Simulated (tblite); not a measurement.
**C$_{3}$H$_{8}$FN$_{2}$Si: geometry relaxation**

The run: geometry relaxation of C$_{3}$H$_{8}$FN$_{2}$Si, multiplicity 2. Method and program: GFN2-xTB geometry optimisation, gas phase (tblite 0.8.0).

It belongs to a series of runs on one base structure; here: H removed from sp3 C.

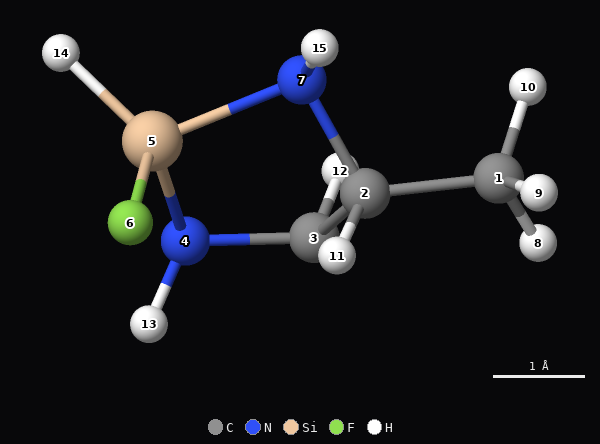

*The input geometry (ball-and-stick view, seen at a tilt; atoms are numbered from 1 in the order of the input).*

Bond lengths as drawn: C–C 1.49 to 1.51 Å, C–H 1.10 to 1.12 Å, C–N 1.43 to 1.47 Å, F–Si 1.68 Å, H–N 1.01 to 1.04 Å, H–Si 1.44 Å and N–Si 1.80 Å.

**Summary**

```csv
quantity,value
outcome,converged
total energy,−621.9890 eV
hardware,"1 CPU thread, shared host"
wall time,0.7 s
peak memory,0.18 GiB
```

**The input**
```
{"job": {"kind": "relax", "xc": "GFN2-xTB", "basis": "xTB"}, "charge": 0, "multiplicity": 2}
C     -1.995100    -0.284200     0.032400
C     -0.549300     0.022200    -0.159700
C      0.258700    -1.128500    -0.709000
N      1.638700    -0.749600    -0.766900
Si     1.744300     0.631900     0.386600
F      1.677800     2.073900    -0.469000
N      0.107000     0.415800     1.097800
H     -2.294000    -1.057500    -0.704700
H     -2.641000     0.604300    -0.081900
H     -2.213800    -0.738400     1.036700
H     -0.426100     0.903600    -0.822900
H      0.153000    -1.983900     0.004100
H      1.989800    -0.529000    -1.691100
H      2.820000     0.522800     1.334700
H     -0.274400     1.304500     1.490900
```

The first line tells a small driver script what to run in tblite; the rest is the geometry in Å.

Command:
```bash
OMP_NUM_THREADS=1 python <driver script> task.json out
```

**The program's output**
```
step      E/eV     max force
  0    -620.30965    2.218
  1    -620.55531    1.293
  2    -620.71260    0.980
  3    -620.77425    0.674
  4    -620.84242    0.813
  5    -620.89318    0.836
  6    -620.99014    0.755
  7    -621.05843    0.612
  8    -621.11784    0.577
  9    -621.17082    0.778
 10    -621.23529    0.838
 11    -621.31876    0.798
 12    -621.39205    0.702
 13    -621.42443    0.765
 14    -621.45840    0.585
 15    -621.48111    0.411
 16    -621.51842    0.299
 17    -621.55638    0.431
 18    -621.58538    0.499
 19    -621.60615    0.494
 20    -621.62925    0.730
 21    -621.66367    0.952
 22    -621.69019    0.530
 23    -621.72240    0.343
 24    -621.73237    0.298
 25    -621.75499    0.276
 26    -621.76576    0.341
 27    -621.77588    0.217
 28    -621.78474    0.252
 29    -621.79581    0.271
 30    -621.80717    0.329
 31    -621.81975    0.324
 32    -621.83110    0.240
 33    -621.84130    0.263
 34    -621.84976    0.241
 35    -621.85736    0.246
 36    -621.86370    0.233
 37    -621.87163    0.216
 38    -621.88017    0.212
 39    -621.88897    0.240
 40    -621.89459    0.201
 41    -621.89938    0.169
 42    -621.90423    0.216
 43    -621.91158    0.281
 44    -621.91901    0.283
 45    -621.92682    0.221
 46    -621.93352    0.193
 47    -621.93909    0.240
 48    -621.94302    0.234
 49    -621.94693    0.137
 50    -621.95069    0.177
 51    -621.95349    0.137
 52    -621.95599    0.134
 53    -621.95834    0.149
 54    -621.96108    0.184
 55    -621.96410    0.180
 56    -621.96659    0.124
 57    -621.96826    0.090
 58    -621.96936    0.106
 59    -621.97035    0.091
 60    -621.97119    0.072
 61    -621.97195    0.075
 62    -621.97271    0.100
 63    -621.97360    0.113
 64    -621.97468    0.150
 65    -621.97621    0.135
 66    -621.97822    0.122
 67    -621.97983    0.110
 68    -621.98104    0.118
 69    -621.98211    0.103
 70    -621.98290    0.092
 71    -621.98402    0.086
 72    -621.98478    0.069
 73    -621.98542    0.074
 74    -621.98595    0.056
 75    -621.98638    0.060
 76    -621.98662    0.040
 77    -621.98681    0.040
 78    -621.98698    0.040
 79    -621.98726    0.043
 80    -621.98749    0.041
 81    -621.98765    0.027
 82    -621.98772    0.023
 83    -621.98779    0.029
 84    -621.98787    0.028
 85    -621.98794    0.023
 86    -621.98800    0.028
 87    -621.98807    0.028
 88    -621.98815    0.027
 89    -621.98825    0.025
 90    -621.98834    0.022
 91    -621.98840    0.020
 92    -621.98846    0.020
 93    -621.98851    0.024
 94    -621.98858    0.020
 95    -621.98865    0.021
 96    -621.98871    0.016
 97    -621.98875    0.014
 98    -621.98879    0.016
 99    -621.98883    0.015
100    -621.98886    0.015
101    -621.98889    0.015
102    -621.98891    0.015
103    -621.98894    0.014
104    -621.98896    0.011
105    -621.98897    0.007
```

**Trajectory as extended XYZ (Å, eV, eV/Å), 7 of the 106 frames kept, from step=0 to step=105**
```
15
Properties=species:S:1:pos:R:3:forces:R:3 step=0 energy=-620.30965
C    -1.9951   -0.2842    0.0324   -1.6580  -0.9560   0.4060
C    -0.5493    0.0222   -0.1597   -0.3340   0.6060  -0.5350
C     0.2587   -1.1285   -0.7090    0.5340   0.0800   1.9530
N     1.6387   -0.7496   -0.7669   -0.3090   1.3100   0.6650
Si    1.7443    0.6319    0.3866   -0.8340  -0.2590  -0.0990
F     1.6778    2.0739   -0.4690    0.3840  -0.8240   0.5880
N     0.1070    0.4158    1.0978    1.9440   1.0280  -0.2920
H    -2.2940   -1.0575   -0.7047   -0.0070   0.5800   0.2770
H    -2.6410    0.6043   -0.0819    0.3290  -0.4590   0.0510
H    -2.2138   -0.7384    1.0367    0.4130   0.5020  -0.7840
H    -0.4261    0.9036   -0.8229   -0.4840  -0.4640  -0.4410
H     0.1530   -1.9839    0.0041   -0.0830   0.1520  -1.2150
H     1.9898   -0.5290   -1.6911   -0.0210  -0.3270   0.0460
H     2.8200    0.5228    1.3347   -0.0220   0.1200  -0.1840
H    -0.2744    1.3045    1.4909    0.1500  -1.0900  -0.4360
15
Properties=species:S:1:pos:R:3:forces:R:3 step=18 energy=-621.58538
C    -2.0721   -0.3763    0.1883    0.0610   0.1180  -0.0910
C    -0.6617    0.0377   -0.2408   -0.1370  -0.0330   0.1900
C     0.2838   -1.0244   -0.6681   -0.1000   0.3310  -0.3600
N     1.5513   -0.4824   -0.7495    0.2530  -0.1120   0.0100
Si    1.7697    0.8343    0.3772    0.2720  -0.1290  -0.0210
F     2.3596    2.1552   -0.3591   -0.1970  -0.1600  -0.1000
N     0.1155    0.8134    0.7558   -0.0040   0.0790  -0.0360
H    -2.4722   -1.0446   -0.5700    0.0300  -0.1140   0.0450
H    -2.7060    0.5073    0.1914   -0.0290   0.0690   0.1070
H    -2.1669   -0.8513    1.1651    0.3950  -0.0160  -0.1210
H    -0.8015    0.7460   -1.0875   -0.0220  -0.2060  -0.0250
H     0.0817   -2.0701   -0.7712    0.0060   0.0070  -0.0370
H     2.2835   -1.0350   -1.1771   -0.2280   0.0750   0.2040
H     2.8005    0.6288    1.3718   -0.1760  -0.0670   0.1360
H    -0.3697    1.1692    1.5517   -0.1220   0.1580   0.0990
15
Properties=species:S:1:pos:R:3:forces:R:3 step=35 energy=-621.85736
C    -1.9155   -0.4370    0.2676   -0.0790  -0.1180   0.1130
C    -0.6968    0.1855   -0.4033   -0.0610   0.0160   0.0290
C     0.2391   -0.8395   -0.9310    0.0740  -0.0480  -0.0830
N     1.5569   -0.5871   -0.6072    0.1790  -0.0520  -0.0850
Si    1.7535    0.7813    0.4375   -0.0940  -0.0640  -0.0120
F     2.4938    1.9768   -0.3635    0.0460  -0.0860   0.0580
N     0.0710    1.0029    0.5303   -0.0390   0.0570   0.0060
H    -2.4243   -1.1214   -0.4057    0.0240   0.0300  -0.0650
H    -2.6305    0.3167    0.5946    0.0800   0.0310  -0.0240
H    -1.5696   -0.9962    1.1305   -0.0790  -0.1030   0.1580
H    -1.0441    0.8543   -1.2087   -0.0700  -0.0010  -0.1390
H    -0.0699   -1.8398   -1.1667   -0.0250  -0.0220  -0.0240
H     2.2160   -1.3197   -0.8268   -0.0730   0.2290   0.0540
H     2.4946    0.6256    1.6649    0.0210  -0.0380   0.0200
H    -0.4785    1.4056    1.2655    0.0970   0.1700  -0.0080
15
Properties=species:S:1:pos:R:3:forces:R:3 step=52 energy=-621.95599
C    -1.8141   -0.5263    0.3867   -0.0770  -0.0100   0.0580
C    -0.7421    0.2049   -0.4403   -0.0210  -0.0450  -0.0150
C     0.2211   -0.7627   -1.0295    0.0970   0.0480  -0.0010
N     1.5157   -0.5789   -0.5836   -0.0070   0.0170  -0.0570
Si    1.6980    0.7477    0.4998   -0.0200  -0.0890   0.0210
F     2.7435    1.7956   -0.1436   -0.0050   0.0630   0.0570
N     0.0518    1.1368    0.3387   -0.0470   0.0020   0.0180
H    -2.4058   -1.1567   -0.2718    0.0350  -0.0490  -0.0020
H    -2.4858    0.1832    0.8595   -0.0260   0.1030   0.0780
H    -1.3580   -1.1456    1.1555    0.0510   0.0410  -0.0200
H    -1.2804    0.7793   -1.2120    0.0150  -0.0240  -0.1310
H    -0.0722   -1.7096   -1.4372   -0.0680  -0.0200   0.0250
H     2.1747   -1.3088   -0.7812    0.0490  -0.0160  -0.0420
H     2.2170    0.4938    1.8281    0.0010  -0.0110   0.0110
H    -0.4679    1.8554    0.8091    0.0240  -0.0100   0.0010
15
Properties=species:S:1:pos:R:3:forces:R:3 step=70 energy=-621.98290
C    -1.7908   -0.5004    0.4212    0.0410   0.0200  -0.0330
C    -0.7501    0.1968   -0.4756    0.0500  -0.0130  -0.0760
C     0.2191   -0.7779   -1.0539    0.0450   0.0010   0.0020
N     1.5195   -0.5622   -0.6368   -0.0290   0.0370   0.0090
Si    1.6666    0.7093    0.5190   -0.0040  -0.0020   0.0180
F     2.7268    1.8241    0.0392    0.0140  -0.0160   0.0060
N     0.0527    1.1695    0.2413   -0.0460   0.0190   0.0730
H    -2.3959   -1.1730   -0.1806    0.0020  -0.0200   0.0110
H    -2.4470    0.2291    0.8908    0.0120   0.0290   0.0010
H    -1.2862   -1.0732    1.1958    0.0050   0.0220   0.0090
H    -1.2967    0.7289   -1.2759   -0.0150  -0.0570   0.0410
H    -0.0800   -1.7541   -1.3885   -0.0150   0.0230  -0.0020
H     2.2096   -1.2425   -0.9010   -0.0330  -0.0130   0.0040
H     2.1149    0.3540    1.8566   -0.0320  -0.0010  -0.0560
H    -0.4669    1.8796    0.7266    0.0040  -0.0300  -0.0070
15
Properties=species:S:1:pos:R:3:forces:R:3 step=88 energy=-621.98815
C    -1.7452   -0.4955    0.4439    0.0070  -0.0050  -0.0110
C    -0.7553    0.2051   -0.5058    0.0150   0.0050  -0.0120
C     0.2176   -0.7579   -1.0948    0.0000   0.0090   0.0020
N     1.5083   -0.5601   -0.6436   -0.0180   0.0080   0.0110
Si    1.6346    0.6978    0.5284   -0.0010   0.0010  -0.0060
F     2.7482    1.7829    0.1113   -0.0030   0.0010  -0.0070
N     0.0443    1.1994    0.1854   -0.0060   0.0080   0.0040
H    -2.3577   -1.2014   -0.1097   -0.0080  -0.0070  -0.0090
H    -2.3961    0.2342    0.9217   -0.0020   0.0000  -0.0070
H    -1.1930   -1.0323    1.2116    0.0020   0.0110   0.0220
H    -1.3417    0.7096   -1.2926    0.0080  -0.0180   0.0190
H    -0.0839   -1.7249   -1.4516   -0.0090   0.0020  -0.0080
H     2.1895   -1.2579   -0.8819    0.0110  -0.0090  -0.0080
H     2.0104    0.3119    1.8774    0.0020  -0.0070   0.0090
H    -0.4843    1.8971    0.6783    0.0020   0.0010   0.0000
15
Properties=species:S:1:pos:R:3:forces:R:3 step=105 energy=-621.98897
C    -1.7458   -0.4927    0.4477    0.0000  -0.0020  -0.0020
C    -0.7543    0.2039   -0.5037    0.0020   0.0010  -0.0020
C     0.2172   -0.7578   -1.0942   -0.0020   0.0040  -0.0020
N     1.5069   -0.5674   -0.6372   -0.0020   0.0060  -0.0020
Si    1.6349    0.6935    0.5304    0.0020   0.0010   0.0020
F     2.7451    1.7809    0.1090    0.0010  -0.0020   0.0020
N     0.0454    1.1983    0.1872    0.0030   0.0020  -0.0010
H    -2.3350   -1.2250   -0.0974    0.0010  -0.0050   0.0000
H    -2.4199    0.2360    0.8942   -0.0010   0.0010  -0.0030
H    -1.1961   -0.9953    1.2401   -0.0010  -0.0020   0.0030
H    -1.3416    0.7057   -1.2906    0.0000   0.0010   0.0040
H    -0.0844   -1.7122   -1.4819   -0.0010  -0.0020   0.0050
H     2.1917   -1.2572   -0.8889   -0.0010  -0.0060  -0.0010
H     2.0148    0.3052    1.8782   -0.0010   0.0010  -0.0030
H    -0.4834    1.8924    0.6850    0.0000   0.0020   0.0000
```

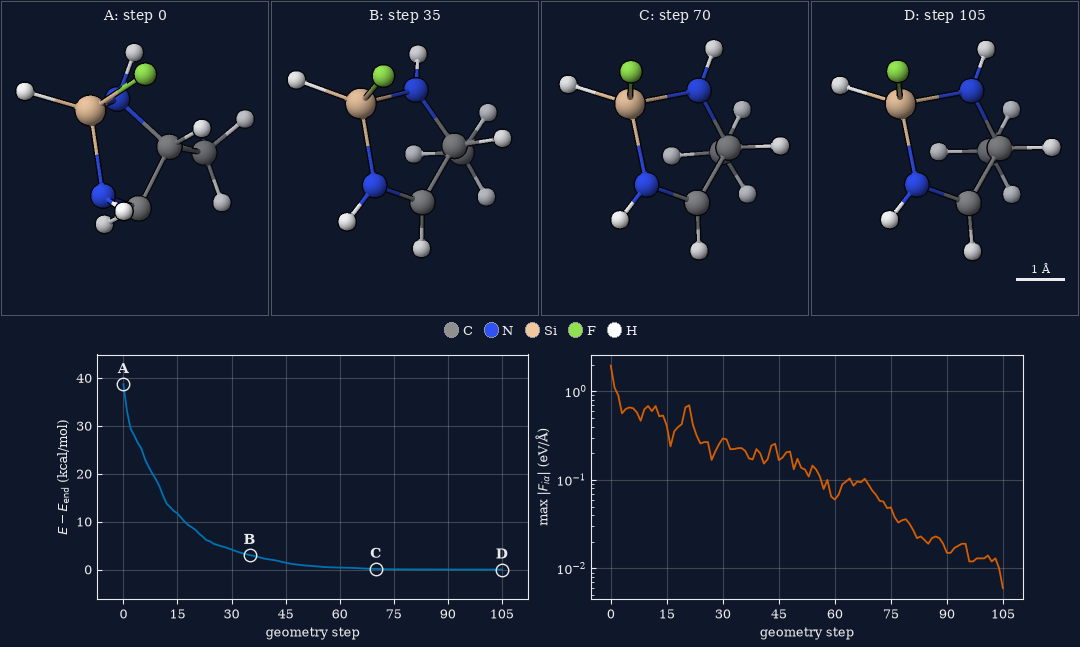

*Frames of the relaxation (ball-and-stick view, seen at a tilt) above the curves, on which the letters mark them (steps are counted from 0).*

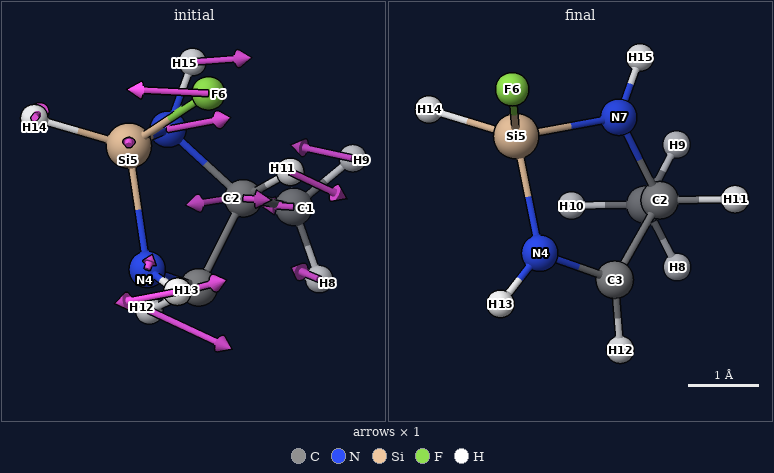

*Before (left) and after (right) the relaxation, at one scale (ball-and-stick view, seen at a tilt). The pink arrows give the displacements, at true length.*

The atom that moves furthest after the best rigid fit is H12 (1.54 Å). Largest moves by element: H 1.54 Å, F 1.25 Å, N 1.20 Å, C 0.55 Å, Si 0.20 Å. Among the contacts that change: Si5–N7 1.798 → 1.703 Å, N4–Si5 1.803 → 1.723 Å, Si5–F6 1.678 → 1.610 Å, C3–N4 1.432 → 1.381 Å. Among the angles that change: C2–N7–Si5 95.8° → 114.0°, Si5–N4–H13 113.4° → 128.5°, C2–C3–H12 107.5° → 122.3°. Over 105 geometry steps the energy falls by 38.7 kcal/mol. Largest force component: 2 eV/Å at the start, 0.006 eV/Å at the end. (Atoms are counted from 1 in the order of the input.)

Hardware used: one thread of Arm Neoverse V1. The machine was shared with other jobs.
